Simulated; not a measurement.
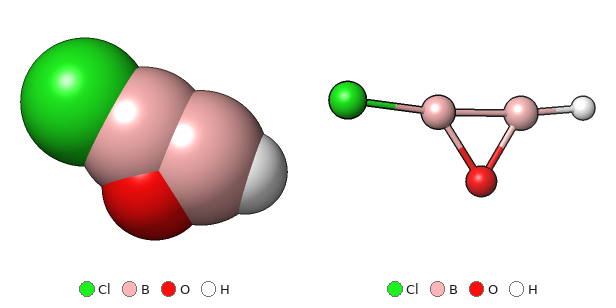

Two views of one molecule.

The geometry was computed by an optimisation with PBE0-D4/def2-TZVP. No frequency run is at hand to confirm it as a minimum.

Count the atoms of each element.

B₂ClHO, 5 atoms: 2 boron, 1 chlorine, 1 hydrogen and 1 oxygen.

How many atoms are distinct by symmetry?

5: 1 Cl, 1 B, 1 B, 1 O, 1 H.

Give the symmetry (Schoenflies symbol).

Cs.

Count the bonded pairs by element.

2 B–O, 1 B–Cl, 1 B–H, 1 B–B. Sticks follow a distance rule.

The parts below concern this one geometry. Atoms keep their numbers from picture to picture.

### Electronic properties

No frequency run is at hand to confirm it as a minimum. Method: RKS PBE0-D4/def2-TZVPP.

What is the HOMO energy (Kohn–Sham orbital)?

−7.67 eV.

What is the HOMO–LUMO gap?

5.98 eV.

### Dipole moment

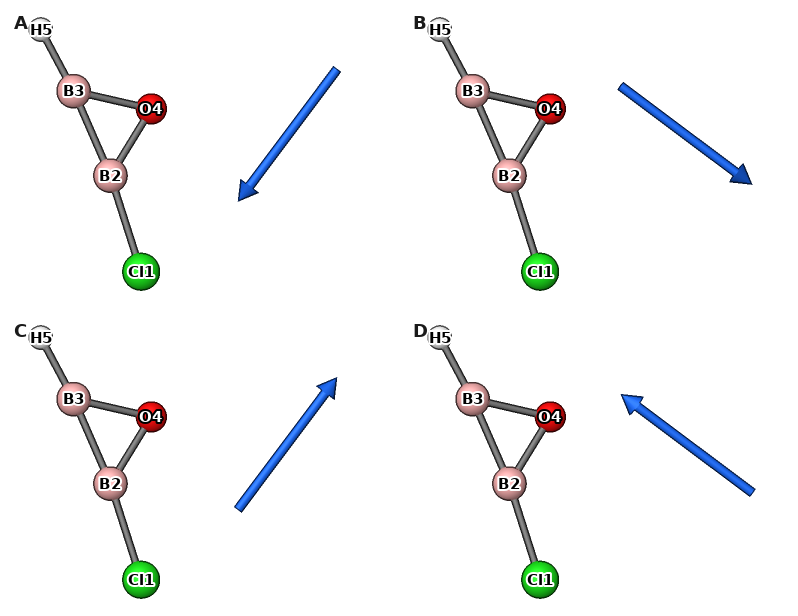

The same molecule four times, each with an arrow. No frequency run is at hand to confirm it as a minimum. Level of theory: RKS PBE0-D4/def2-TZVP.

Which arrow points along the dipole moment, from the negative to the positive end?

D. The dipole moment is 0.72 D; it points from the side of Cl1 to the side of H5 (the outermost atoms at the two ends).

### Charges

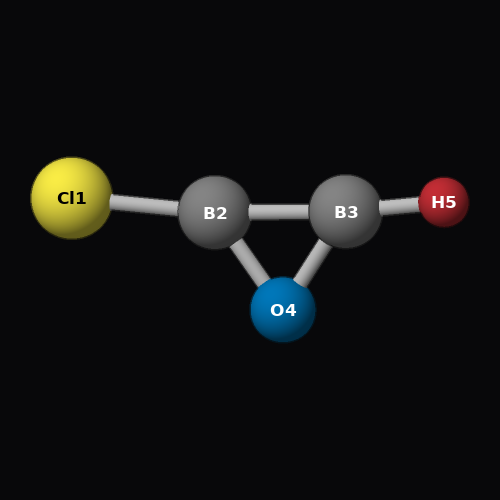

The questions are on Mulliken charges. No frequency run is at hand to confirm it as a minimum. Level of theory: RKS PBE0-D4/def2-TZVP.

List the Mulliken charges.

```json
{"atom": "Cl1", "value (e)": "−0.08"}
{"atom": "B2", "value (e)": "0.01"}
{"atom": "B3", "value (e)": "0.17"}
{"atom": "O4", "value (e)": "−0.18"}
{"atom": "H5", "value (e)": "0.08"}
```

Mulliken values depend strongly on the basis set and can even reverse the polarity of a bond.

Wall-clock times with 5 atoms in the input: PBE0-D4/def2-TZVPP, 6.5 s; PBE0-D4/def2-TZVP, 44 s. They ran on 2 threads of AMD EPYC. Launch command: `dft run in.yaml --threads 2 --pin off --events-out ev --progress --plain --max-ram 4352MiB`. This isn't a like-for-like benchmark. The hosts were shared, so the times are rough. The program was a development build.
